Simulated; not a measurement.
# Metal on semiconductor: SiC/MoS2/TaC, part 2 of 6

Is SiC/MoS2/TaC a contact for electrons or for holes? The semiconductor is SiC zinc blende(111), undoped, with its far face capped by hydrogen, and the metal is TaC rock salt(111), with MoS2 3R layers between them (two layers in the relaxed core). After relaxation the nearest pair at the metal is C–S at 2.93 Å, at a slant, too long for a bond. The common net has a side of 3.097 Å, which strains the semiconductor by +0.0 %, the layer between by -2.3 % and the metal by -2.2 %, against typed lattice constants near PBE's. The first steps treat the bulk crystals alone.

PBE+D3(BJ) DFT, plane waves, PAW files (the session's first sound run).

So far: Set-up; The strained electrode, electrode SiC zinc blende(111).

## Step 3: Layer spacing of the electrode, electrode TaC rock salt(111)

System of this step: TaC. The structure is trigonal, space group R-3m (No. 166). The conventional cell has a = 3.097 Å, b = 3.097 Å, c = 7.881 Å, α = 90.00°, β = 90.00°, γ = 120.00°. Nearest to Ta lie 6 C at 2.22 Å. Nearest to C lie 6 Ta at 2.22 Å. Farther neighbours are not listed.

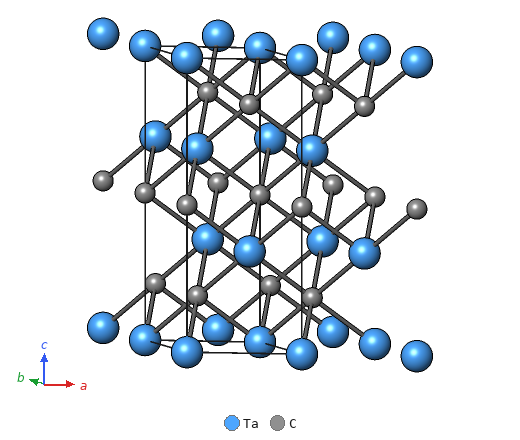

The cell of this step (tantalum blue, carbon grey). Bonds to atoms that aren't drawn are left out. 2×2×1 cells are drawn. Some periodic images of atoms are drawn too.

The electrode is held to the junction's net and relaxed along the normal; its spacing is used for the ideal lead layers.

Input file input.yaml:

```yaml
crystal:
  lattice:
    - [3.097, 0.0, 0.0]
    - [-1.5485, 2.6820806755, 0.0]
    - [0.0, 0.0, 7.8810501371]
  atoms:
    - { symbol: Ta, position: [0.0, 0.0, 0.0] }
    - { symbol: C, position: [0.3333333333, 0.6666666667, 0.1666666667] }
    - { symbol: Ta, position: [0.6666666667, 0.3333333333, 0.3333333333] }
    - { symbol: C, position: [0.0, 0.0, 0.5] }
    - { symbol: Ta, position: [0.3333333333, 0.6666666667, 0.6666666667] }
    - { symbol: C, position: [0.6666666667, 0.3333333333, 0.8333333333] }
kpoints:
  mp_grid: { grid: [12, 12, 4] }
scf:
  occupations: { method: fermi_dirac, width: 0.1 }
  max_iter: 150
hamiltonian:
  xc: pbe
  dispersion: d3bj
relax:
  f_tol: 0.01
  max_steps: 40
  cell: { fix: [a, b, angles] }
```

Launch:

```bash
dft run input.yaml --threads 4 --pin off --max-ram 16384MiB --backend cpu --events-out ev --progress --plain --runs-dir out
```

Numbers of over 12 decimals in the logs are rounded to 6 here.

The log of the run:

```text
[...]
Crystal: 6 atoms, lattice volume = 65.463 Å³
Basis set: ecut = 420 eV, 1263 PW (Γ), exchange–correlation on 48×48×108 points (8 copies of the dense FFT grid, shifted against one another)
Bands: 32, of which v1, the nominal top of the filled ones, is band 26 counted from 1 (25 counted from 0)
Symmetry: 36 space group operations
[...]
k-points: 69 of 576
[...]
SCF iter   1: F=—  HF=-30555.863976 eV  |F-HF|=—  |Δ(HF+E_count)|=         —  Δρ=1.98e-3  dr2=1.59e-3  ethr=1.77e-3  ⟨swp⟩=5.3  Hψ=8981  notcnv=0
[...]
SCF iter   6: F=-30555.864061 eV  HF=-30555.864061 eV  |F-HF|=5.38e-10  |Δ(HF+E_count)|=   1.78e-9  Δρ=2.36e-6  dr2=2.33e-9  ethr=1.96e-10  ⟨swp⟩=2.9  Hψ=7544  notcnv=0
SCF 1 converged in 6 iterations: F = -30555.864061 eV  dr2 = 2.33e-9
[...]
relax step   1: F+E_penalty+E_count = -30555.86406061 eV  Δ(F+E_penalty+E_count) = +0.000e0 eV  max|allowed force component| = 7.507e-27 eV/Å  Δτ_max = 0.0000 Å  P = +2.171 GPa  Ω = 65.463 Å³  fix = [a, b, alpha, beta, gamma]  reactions: a +7.094, b +7.094 GPa  (6 SCF iters, dr2 threshold 1.00e-7 eV, accepted)
Crystal: 6 atoms, lattice volume = 63.856 Å³
Basis set: ecut = 420 eV, 1225 PW (Γ), exchange–correlation on 48×48×108 points (8 copies of the dense FFT grid, shifted against one another)
[...]
SCF iter   5: F=-30555.868673 eV  HF=-30555.868673 eV  |F-HF|=1.17e-8  |Δ(HF+E_count)|=   3.05e-8  Δρ=1.07e-5  dr2=3.97e-8  ethr=1.18e-9  ⟨swp⟩=4.4  Hψ=7059  notcnv=0
SCF 2 converged in 5 iterations: F = -30555.868673 eV  dr2 = 3.97e-8
[...]
relax step   2: F+E_penalty+E_count = -30555.86867265 eV  Δ(F+E_penalty+E_count) = -4.612e-3 eV  max|allowed force component| = 1.502e-26 eV/Å  Δτ_max = 0.0000 Å  P = +11.234 GPa  Ω = 63.856 Å³  energy of the carried Pulay correction = +3.140e-3 eV  fix = [a, b, alpha, beta, gamma]  reactions: a +13.012, b +13.012 GPa  (5 SCF iters, dr2 threshold 6.00e-7 eV, accepted)
Crystal: 6 atoms, lattice volume = 64.660 Å³
Basis set: ecut = 420 eV, 1251 PW (Γ), exchange–correlation on 48×48×108 points (8 copies of the dense FFT grid, shifted against one another)
[...]
SCF iter   5: F=-30555.885596 eV  HF=-30555.885596 eV  |F-HF|=1.04e-9  |Δ(HF+E_count)|=   7.20e-9  Δρ=6.31e-6  dr2=1.63e-8  ethr=1.18e-9  ⟨swp⟩=4.0  Hψ=6980  notcnv=0
SCF 3 converged in 5 iterations: F = -30555.885596 eV  dr2 = 1.63e-8
relax step   3: F+E_penalty+E_count = -30555.88559586 eV  Δ(F+E_penalty+E_count) = -1.692e-2 eV  max|allowed force component| = 1.121e-26 eV/Å  Δτ_max = 0.0000 Å  P = +6.548 GPa  Ω = 64.660 Å³  energy of the carried Pulay correction = +1.559e-3 eV  fix = [a, b, alpha, beta, gamma]  reactions: a +9.934, b +9.934 GPa  (5 SCF iters, dr2 threshold 6.00e-7 eV, accepted)
[...]
relax step   4: F+E_penalty+E_count = -30555.88565664 eV  Δ(F+E_penalty+E_count) = -6.078e-5 eV  max|allowed force component| = 8.440e-27 eV/Å  Δτ_max = 0.0000 Å  P = +6.676 GPa  Ω = 64.637 Å³  energy of the carried Pulay correction = +1.604e-3 eV  fix = [a, b, alpha, beta, gamma]  reactions: a +10.017, b +10.017 GPa  (3 SCF iters, dr2 threshold 1.25e-7 eV, accepted)
[...]
relax step   5: F+E_penalty+E_count = -30555.88409677 eV  Δ(F+E_penalty+E_count) = +1.560e-3 eV  max|allowed force component| = 2.632e-27 eV/Å  Δτ_max = 0.0000 Å  P = +6.647 GPa  Ω = 64.637 Å³  fix = [a, b, alpha, beta, gamma]  reactions: a +10.003, b +10.003 GPa  stress off target by 6.43e-2 GPa on what of the cell is left free  SCF on the basis re-selected at this cell (its energy is not comparable with the rows above)  (5 SCF iters)
[...]
relax step   6: F+E_penalty+E_count = -30555.88411170 eV  Δ(F+E_penalty+E_count) = -1.492e-5 eV  max|allowed force component| = 1.551e-27 eV/Å  Δτ_max = 0.0000 Å  P = +6.685 GPa  Ω = 64.630 Å³  energy of the carried Pulay correction = +1.358e-5 eV  fix = [a, b, alpha, beta, gamma]  reactions: a +10.028, b +10.028 GPa  (3 SCF iters, dr2 threshold 1.03e-8 eV, accepted)
[...]
SCF iter   4: F=-30555.884091 eV  HF=-30555.884091 eV  |F-HF|=7.28e-12  |Δ(HF+E_count)|=  1.46e-11  Δρ=1.64e-7  dr2=9.02e-12  ethr=1.00e-12  ⟨swp⟩=4.0  Hψ=6971  notcnv=0
SCF 7 converged in 4 iterations: F = -30555.884091 eV  dr2 = 9.02e-12
relax step   7: F+E_penalty+E_count = -30555.88409124 eV  Δ(F+E_penalty+E_count) = +2.046e-5 eV  max|allowed force component| = 6.452e-28 eV/Å  Δτ_max = 0.0000 Å  P = +6.685 GPa  Ω = 64.630 Å³  fix = [a, b, alpha, beta, gamma]  reactions: a +10.028, b +10.028 GPa  stress off target by 3.32e-4 GPa on what of the cell is left free  SCF on the basis re-selected at this cell (its energy is not comparable with the rows above)  (4 SCF iters)
[...]
SCF converged after 4 iterations
Free energy (F): -30555.884091 eV
[...]
Internal energy: -30555.826303 eV  (E = F + TS)
E sigma→0 (E₀):  -30555.855197 eV
Entropy (-TS):   -0.057788 eV (-9.631 meV/atom)
Fermi energy:    20.582089 eV
[...]
--- Stress (GPa, compression-positive) ---
       10.027752       0.000000      -0.000000
        0.000000      10.027752       0.000000
        0.000000      -0.000000      -0.000332
  P = ⅓ Tr σ = 6.6851 GPa (66.851 kbar)
--- Relaxed structure (5 steps of the walk, 5 accepted, 2 SCFs on fresh bases) ---
[...]
cell:  # Å, volume = 64.6305 Å³
    - [3.097000, 0, 0]
    - [-1.548500, 2.682081, 0]
    - [0, 0, 7.780804]
  atoms:
    - { symbol: Ta, position: [0, 0, 0] }
    - { symbol: C, position: [0.333333, 0.666667, 0.166667] }
    - { symbol: Ta, position: [0.666667, 0.333333, 0.333333] }
    - { symbol: C, position: [0, 0, 0.500000] }
    - { symbol: Ta, position: [0.333333, 0.666667, 0.666667] }
    - { symbol: C, position: [0.666667, 0.333333, 0.833333] }
```

It took 9.1 s on 4 threads of Arm Neoverse V2, shared host; peak memory 0.44 GiB.

Step by step:

```
step  energy less that of the first step (eV)  largest force component (eV/Å)  pressure (GPa)  volume (Å³)
   1                                   0.0000                          0.0000            2.17        65.46
   2                                  -0.0046                          0.0000           11.23        63.86
   3                                  -0.0215                          0.0000            6.55        64.66
   4                                  -0.0216                          0.0000            6.68        64.64
  5*                                  -0.0200                          0.0000            6.65        64.64
   6                                  -0.0201                          0.0000            6.69        64.63
  7*                                  -0.0200                          0.0000            6.69        64.63
```

Relaxation steps marked * repeat the geometry before them on a plane-wave basis chosen anew for their cell, so energy and pressure can jump there.

The run keeps the 36 symmetry operations that it works with, so distortions that break them were not tested.

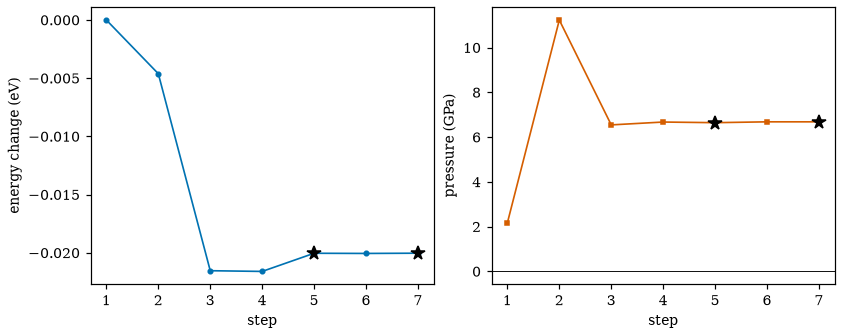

Energy and pressure along the relaxation. Stars mark steps on a basis chosen anew.

```
conventional cell, symmetrised  before  after  change
                         a (Å)   3.097  3.097  -0.0 %
                         b (Å)   3.097  3.097  -0.0 %
                         c (Å)   7.881  7.781  -1.3 %
              volume (Å³/atom)   10.91  10.77  -1.3 %
```

The relaxed structure:

```xyz
6
Lattice="3.0970 0.0000 0.0000 -1.5485 2.6821 0.0000 0.0000 0.0000 7.7808" Properties=species:S:1:pos:R:3 pbc="T T T"
Ta    0.0000    0.0000    0.0000
C     0.0000    1.7881    1.2968
Ta    1.5485    0.8940    2.5936
C     0.0000    0.0000    3.8904
Ta    0.0000    1.7881    5.1872
C     1.5485    0.8940    6.4840
```

Numbers from this step:

| Item | Value |
| --- | --- |
| free energy | -30555.8841 eV |
| Fermi energy | 20.58 eV |
| pressure | 6.685 GPa |

The cell shrank by 1.3 % in volume.

(Part 2 of 6 ends here.)

[Logs are printed without paths, hosts, clocks, repeated set-up lines and the standing remarks that a program may print on its own settings, such as how far it seeks lower states.]

[Hosts, paths, dates, database ids (printed as entryN), source tags and the programs' standing remarks are cut or masked in the printed files.]
